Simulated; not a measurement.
A series of calculations on NaLi3S2

## 1. Relaxation

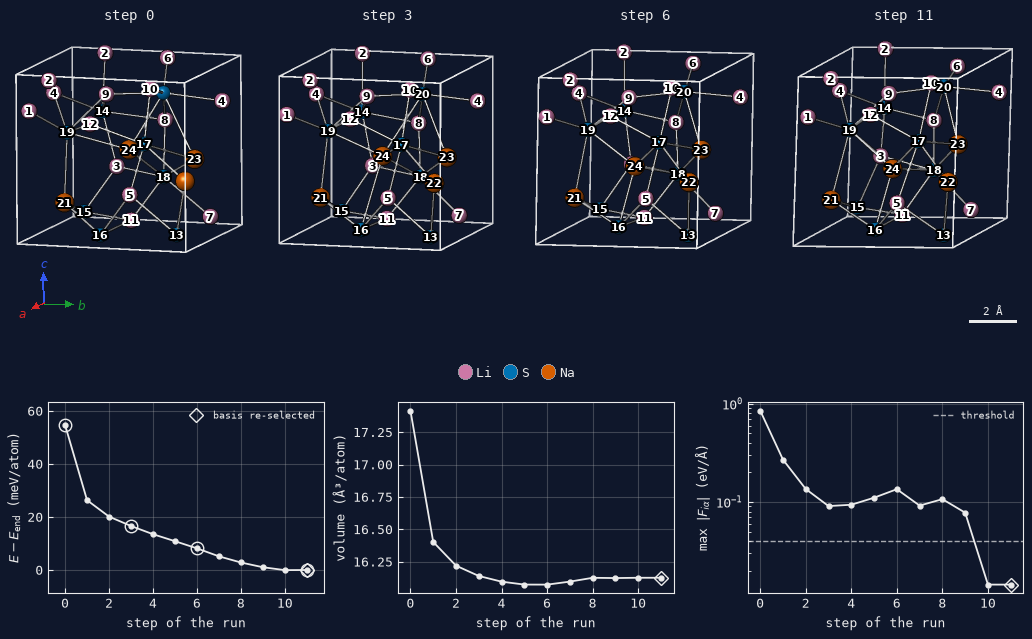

Frames of a relaxation of an amorphous cell of composition NaLi$_{3}$S$_{2}$ (coarse preliminary run), marked on the history of the run. A ball-and-stick model of the cell of the calculation (origin shifted), seen slightly off an axis.

Case: the last frame of the dynamics.

Theory: DFT PBE+D3(BJ), scalar-relativistic, plane waves, PAW.

Input file:
```yaml
crystal:
  lattice:
    - [7.42985, 0.077124, 0.083273]
    - [0.077124, 7.650792, 0.045255]
    - [0.083273, 0.045255, 7.355529]
  atoms:
    - { symbol: Li, position: [0.0527666696, 0.7523179463, 0.3180804655] }
    - { symbol: Li, position: [0.2548713439, 0.9388863887, 0.5410362324] }
    - { symbol: Li, position: [0.4240808739, 0.0602346342, 0.9044610756] }
    - { symbol: Li, position: [0.5869164484, 0.7430749842, 0.3511265223] }
    - { symbol: Li, position: [0.1221472311, 0.3689074519, 0.8649531401] }
    - { symbol: Li, position: [0.3017129914, 0.3250203076, 0.5387237517] }
    - { symbol: Li, position: [0.4428387715, 0.6194364293, 0.6386725854] }
    - { symbol: Li, position: [0.3368824049, 0.3193766038, 0.1782396558] }
    - { symbol: Li, position: [0.570314274, 0.049953407, 0.3543259254] }
    - { symbol: Li, position: [0.916295017, 0.4268881262, 0.4593895911] }
    - { symbol: Li, position: [0.6655986242, 0.2238299578, 0.6335081689] }
    - { symbol: Li, position: [0.0559497892, 0.1143760393, 0.2599726813] }
    - { symbol: S, position: [0.1007771878, 0.638548534, 0.639065511] }
    - { symbol: S, position: [0.317481716, 0.9412882757, 0.2059664196] }
    - { symbol: S, position: [0.5389927431, 0.9024694605, 0.6472728533] }
    - { symbol: S, position: [0.0322056953, 0.1629003557, 0.6036926778] }
    - { symbol: S, position: [0.0423125964, 0.4302757765, 0.1542430212] }
    - { symbol: S, position: [0.4710854569, 0.3526420734, 0.8651583691] }
    - { symbol: S, position: [0.8198875415, 0.8988797971, 0.1615442142] }
    - { symbol: S, position: [0.5713378487, 0.3887212474, 0.3785105802] }
    - { symbol: Na, position: [0.875025561, 0.898726598, 0.756420089] }
    - { symbol: Na, position: [0.1776003884, 0.7163190835, 0.9714848196] }
    - { symbol: Na, position: [0.6859468317, 0.6095566135, 0.0165724206] }
    - { symbol: Na, position: [0.7506384229, 0.241924611, 0.0652038324] }
  symmetry: { detect: false }
basis:
  ecutwfc: 420
kpoints:
  mp_grid: { grid: [2, 2, 2], shift: [0.5, 0.5, 0.5] }
hamiltonian:
  xc: pbe
  dispersion: d3bj
scf:
  occupations: { method: gaussian, width: 0.1 }
  lower_state_search: "off"
output:
  forces: true
  stress: true
  eigenvalues: true
relax:
  adjacent_minimum: "off"
  f_tol: 0.04
  max_steps: 70
  cell: { stress_tol: 0.3 }
```

Launched with:
```bash
dft run input.yaml --threads 2 --pin off --max-ram 5120MiB --backend cpu --events-out ev --progress --plain --runs-dir out
```

Q: Describe the path.

A: The largest move relative to the cell is that of Na24, 1.13 Å along [3 −1 −3]. By element the largest moves are Na 1.13 Å, Li 0.96 Å, S 0.33 Å. The volume changes by −7.4 %, with a 7.431 → 7.278 Å (−2.1 %), b 7.651 → 7.261 Å (−5.1 %), c 7.356 → 7.353 Å (0.0 %), α 89.3° → 85.2°, β 88.7° → 90.5°, γ 88.8° → 88.4°. Near-neighbour distances that change, for instance: S20–Na24 2.866 → 4.259 Å, S16–Na24 3.993 → 2.728 Å, Li3–S19 3.714 → 2.537 Å, Li6–S17 3.534 → 2.468 Å. New near contacts form: Li3–S19 (3.71 → 2.54 Å), Li6–S17 (3.53 → 2.47 Å), S15–Na22 (3.84 → 3.11 Å), S16–Na24 (3.99 → 2.73 Å). Near contacts open: Li6–S18 (2.75 → 3.79 Å), S20–Na24 (2.87 → 4.26 Å). Among the angles between lasting bonds that change: S16–Li5–S18 104.8° → 131.3°, S18–Na24–S19 124.7° → 99.0°, S17–Na23–S20 74.2° → 97.2°. The energy falls by 54.7 meV per atom in 10 accepted moves (11 points after the start). The largest force component left free by the constraints goes from 0.85 to 0.014 eV/Å. Pressure: −1.67 GPa at the start and 0.02 GPa at the end. The SCF was repeated once at an unchanged geometry on a basis and grid sized afresh for the cell, which shifted the energy by less than 0.05 meV per atom at most. Cost: 3.8 min on 2 threads of Arm Neoverse N1, with other jobs on the host, peak memory 0.73 GiB. Energy changes below include the shifts from bases selected anew. From step 0 to 3: Na22 moves most (0.46 Å), volume −7.3 %, energy −38.1 meV per atom. From step 3 to 6: Na24 moves most (0.58 Å), volume −0.4 %, energy −8.4 meV per atom. From step 6 to 11: Li3 moves most (0.72 Å), volume +0.3 %, energy −8.2 meV per atom.

```tsv
step	E − E(0), meV/atom	largest force component, eV/Å	pressure, GPa	volume, Å³/atom	note
0	0.00	0.8516	-1.67	17.417	
1	-28.34	0.2699	-0.11	16.403	
2	-34.53	0.1356	0.02	16.220	
3	-38.07	0.0909	0.03	16.140	
4	-41.16	0.0937	0.00	16.096	
5	-43.80	0.1105	0.01	16.074	
6	-46.50	0.1349	0.05	16.074	
7	-49.51	0.0919	0.06	16.097	
8	-51.84	0.1069	0.03	16.126	
9	-53.63	0.0778	0.01	16.124	
10	-54.72	0.0144	0.02	16.127	
11	-54.67	0.0144	0.02	16.127	same geometry, new basis
```

Limits of the set-up: the periodic images lie only 7.4 Å apart, so the values are limited by the cell's size.

## 2. Dynamics

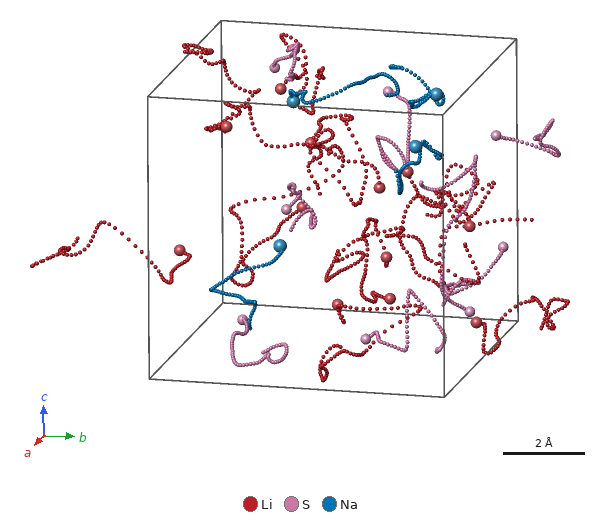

Molecular dynamics of an amorphous cell of composition NaLi3S2 (24 atoms in the cell), 364 fs long. Dots mark each atom's position at evenly spaced times, in the colour of its element; spheres stand at the starting positions. Seen slightly off an axis in the simulation cell.

These are results of DFT PBE+D3(BJ), scalar-relativistic, plane waves, PAW, not measurements. Set-up: plane-wave cutoff 420 eV; k-point mesh 1 × 1 × 1; Fermi-Dirac smearing 0.155 eV; set temperature 1800 K; time step 1.5 fs.

Q: Describe the motion.

A: Root-mean-square distances from the starting positions over the second half, with the common drift of all atoms taken out: Li 2.49 Å, S 2.08 Å, Na 1.86 Å. That is a large part of the typical shortest distance between atoms in the first frame, about 2.3 Å and still growing: the atoms leave their places as in a liquid. Bond changes: one S–S bond breaks at about 116 fs.

Limits of the set-up: the periodic images lie only 7.4 Å apart, so the values are limited by the cell's size.

The run took 12 min on 2 threads of Arm Neoverse N1, with other jobs on the host, peak memory 0.55 GiB.

## 3. Dynamics

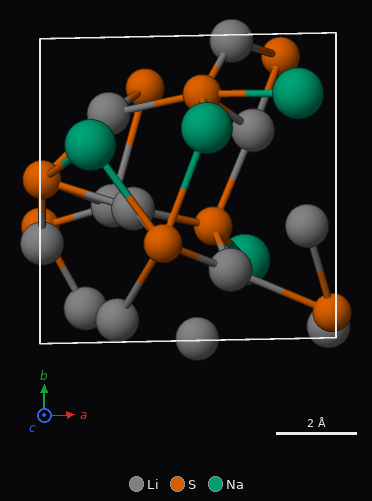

Starting frame of a dynamics run of an amorphous cell of composition NaLi3S2 (24 atoms in the cell). It starts from the last geometry of an earlier run, with fresh velocities. A ball-and-stick model of the simulation cell, seen along the c axis. Bonds to atoms that aren't drawn are left out.

All numbers below come from DFT PBE+D3(BJ), scalar-relativistic, plane waves, PAW.

The input:
```yaml
crystal:
  lattice:
    - [7.42985, 0.077124, 0.083273]
    - [0.077124, 7.650792, 0.045255]
    - [0.083273, 0.045255, 7.355529]
  atoms:
    - { symbol: Li, position: [0.9708152586, 0.0336356555, 0.3819571002] }
    - { symbol: Li, position: [0.2283088307, 0.744836261, 0.4509068417] }
    - { symbol: Li, position: [0.527557601, 0.0015178759, 0.0609476906] }
    - { symbol: Li, position: [0.7156172809, 0.6814599578, 0.4303850367] }
    - { symbol: Li, position: [0.8984098464, 0.3643951123, 0.8687723417] }
    - { symbol: Li, position: [0.2573400534, 0.0678346792, 0.7095560178] }
    - { symbol: Li, position: [0.3109242218, 0.4328843463, 0.6691570752] }
    - { symbol: Li, position: [0.2412135707, 0.4435897026, 0.3062934198] }
    - { symbol: Li, position: [0.6432334095, 0.9763536124, 0.4728797246] }
    - { symbol: Li, position: [0.0035174547, 0.3243229823, 0.4374724067] }
    - { symbol: Li, position: [0.6394664225, 0.225581279, 0.7506927681] }
    - { symbol: Li, position: [0.1501717431, 0.1086680406, 0.0506409264] }
    - { symbol: S, position: [0.0029551922, 0.5338795705, 0.60386464] }
    - { symbol: S, position: [0.3512138659, 0.8278556152, 0.1712189643] }
    - { symbol: S, position: [0.5439307651, 0.8043952494, 0.6548433916] }
    - { symbol: S, position: [0.9831121824, 0.0791290094, 0.6882593926] }
    - { symbol: S, position: [0.997624555, 0.3787584168, 0.1472191796] }
    - { symbol: S, position: [0.4117075192, 0.3160904063, 0.9547879264] }
    - { symbol: S, position: [0.8089760818, 0.9223156232, 0.143817735] }
    - { symbol: S, position: [0.5810407917, 0.3704910705, 0.4676254033] }
    - { symbol: Na, position: [0.8682233545, 0.7997752845, 0.781075494] }
    - { symbol: Na, position: [0.1662369784, 0.6443349477, 0.949617892] }
    - { symbol: Na, position: [0.5596050919, 0.692147065, 0.9602414462] }
    - { symbol: Na, position: [0.6877613245, 0.2576159885, 0.141082092] }
  symmetry: { detect: false }
basis:
  ecutwfc: 420
  xc_grid: 1
kpoints:
  mp_grid: { grid: [1, 1, 1], shift: [0.25, 0.25, 0.25] }
hamiltonian:
  xc: pbe
  dispersion: d3bj
scf:
  occupations: { method: fermi_dirac, width: 0.112 }
  lower_state_search: "off"
  convergence: { dr2_threshold: 1.0e-05 }
output:
  forces: true
  stress: true
md:
  timestep: 1.5
  n_steps: 169
  ensemble: nvt_langevin
  friction: 0.005
  temperature: 1300.0
  initial_velocities: maxwell_boltzmann
  seed: 93643
```

Launched with:
```bash
dft run input.yaml --threads 2 --pin off --max-ram 5120MiB --backend cpu --events-out ev --progress --plain --runs-dir out
```

Q: What does the trajectory do?

A: The mean temperature in the second half is 1385 K (standard deviation 144 K). The potential energy still changes at the end, so equilibrium isn't shown. The potential energy in the second half lies on average 109 meV per atom below the first frame. The mean pressure there is 2.0 GPa. In the second half of the run the atoms are, in the root-mean-square, this far from where they began (common drift taken out): Li 1.62 Å, Na 0.80 Å, S 0.75 Å. Against the typical shortest distance between atoms in the first frame, about 2.3 Å these are large excursions, but over 254 fs one can't yet tell strong vibration from the start of diffusion. 3 of the 24 free atoms end more than three quarters of that spacing from the start.

Along the run (each row but the first and the last is the mean over the interval that it begins):

```csv
time (fs),potential energy (meV/atom),T (K),p (GPa)
0.0,0.0,1246,3.1
24.0,-108.4,1774,1.9
48.0,-93.3,1412,2.1
72.0,-97.2,1456,2.2
96.0,-106.6,1628,1.6
120.0,-102.2,1636,1.1
144.0,-98.1,1387,1.8
168.0,-100.6,1352,2.6
192.0,-111.8,1389,2.3
216.0,-125.6,1369,2.1
240.0,-129.5,1432,1.7
```

The paths of the atoms:

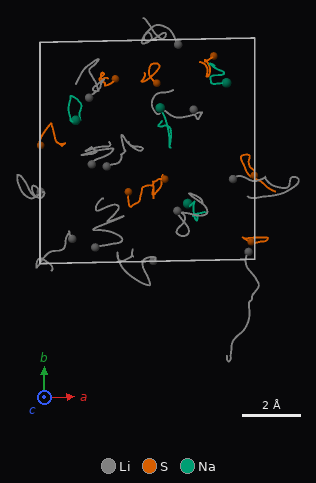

Limits of the set-up: the periodic images lie only 7.4 Å apart, so the values are limited by the cell's size.

Cost: 7.2 min on 2 threads of Arm Neoverse N1 (shared host), peak memory 0.51 GiB.
